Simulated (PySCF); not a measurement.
C$_{6}$H$_{9}$FSi (SMILES CC1=C[SiH2]C(CF)=C1)

```yaml
atoms:
  - { symbol: C, position_ang: [-2.5111, -0.8480, -0.0321] }
  - { symbol: C, position_ang: [-1.2368, -0.0740, 0.0326] }
  - { symbol: C, position_ang: [-1.1334, 1.2527, 0.2166] }
  - { symbol: Si, position_ang: [0.6710, 1.7666, 0.2252] }
  - { symbol: C, position_ang: [1.1444, -0.0489, -0.0477] }
  - { symbol: C, position_ang: [2.5280, -0.5730, -0.1707] }
  - { symbol: F, position_ang: [2.5687, -1.9359, -0.3696] }
  - { symbol: C, position_ang: [0.0316, -0.7889, -0.1138] }
  - { symbol: H, position_ang: [-2.5282, -1.6070, 0.7503] }
  - { symbol: H, position_ang: [-2.5905, -1.3604, -0.9912] }
  - { symbol: H, position_ang: [-3.3730, -0.1963, 0.0910] }
  - { symbol: H, position_ang: [-2.0015, 1.8795, 0.3366] }
  - { symbol: H, position_ang: [1.0783, 2.6187, -0.8928] }
  - { symbol: H, position_ang: [1.1625, 2.2807, 1.5047] }
  - { symbol: H, position_ang: [3.0469, -0.1195, -1.0247] }
  - { symbol: H, position_ang: [3.1063, -0.3755, 0.7409] }
  - { symbol: H, position_ang: [0.0297, -1.8589, -0.2652] }
```

Geometry: GFN2-xTB.

The calculation used B3LYP/def2-SVPD, SCF density, gas phase in PySCF.

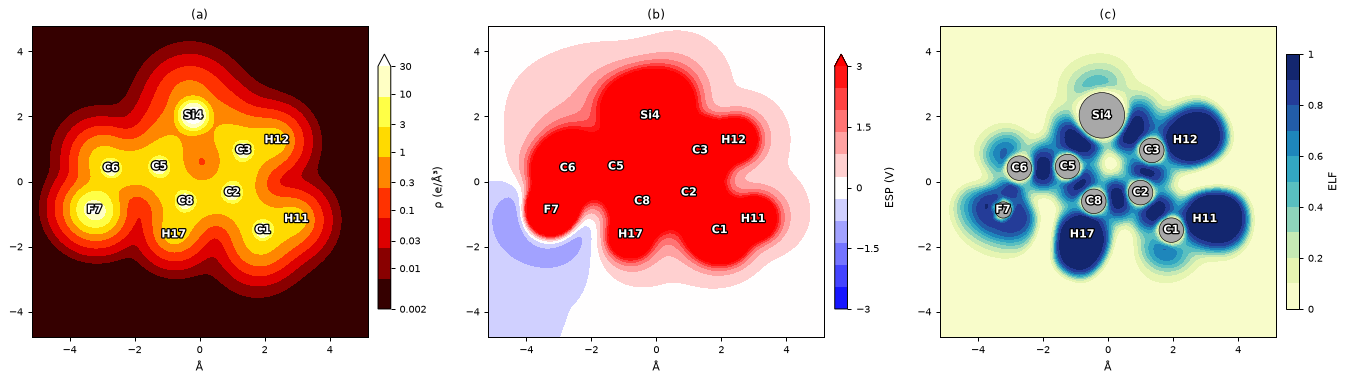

Figure 1. (a) total electron density; (b) electrostatic potential; (c) electron localisation function on the plane of atoms Si4, C5 and C6. Grey discs cover the atomic cores in the ELF map.

Interpret the plot.

The section cuts through C, Si, F and H sites.
C–C (1.34 Å): ρ is about 2.3 e/Å³ halfway; the ELF peaks at about 0.90 between the atoms: a short, multiple covalent bond.
C–F (1.38 Å): ρ is about 2.1 e/Å³ halfway, with its minimum of 1.6 e/Å³ about 0.5 Å from C; the ELF peaks at about 0.85 between the atoms; a shared but strongly polarised pair.
C–Si (1.88 Å): the density is about 0.95 e/Å³ at the midpoint; the ELF peaks at about 0.95 between the atoms, as expected for a covalent bond.
C–H (1.08 Å): the density is about 2 e/Å³ at the midpoint; the ELF climbs to about 1 towards the hydrogen, as it does in any bond to H: a covalent bond by its length.
C–C (1.46 Å): ρ at the midpoint is about 1.9 e/Å³; the ELF peaks at about 0.95 between the atoms (a covalent bond).
The ELF also peaks beside F7, away from the bonds: lone-pair regions.
In this plane, outside the dense part of the molecule, the potential is most negative (−1.2 V) near F7.

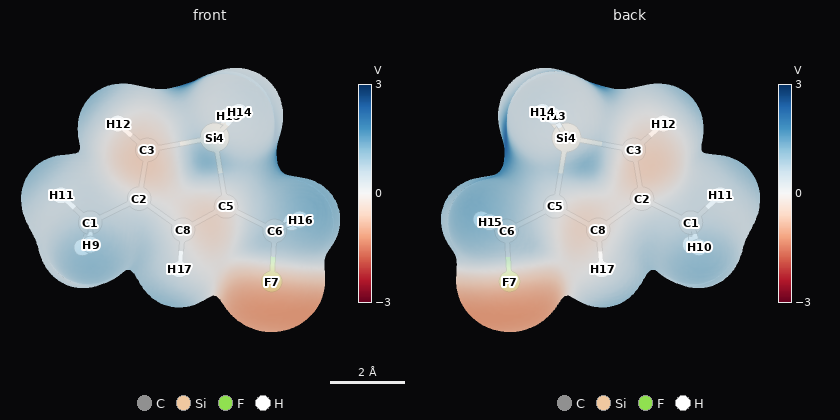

Figure 2. The electrostatic potential painted on the density surface at 0.004 e/bohr³, seen from the front and from behind; red is negative and blue positive.

Describe the electrostatic potential map.

The most negative region (about −1.2 V) lies over F7, the most positive (about +2.3 V) over Si4.

The TDDFT B3LYP/def2-SVPD run behind this (17 atoms in its input) took 1.7 min on one thread of Arm Neoverse N1, with a peak memory of 1 GiB. The host was shared with other jobs.
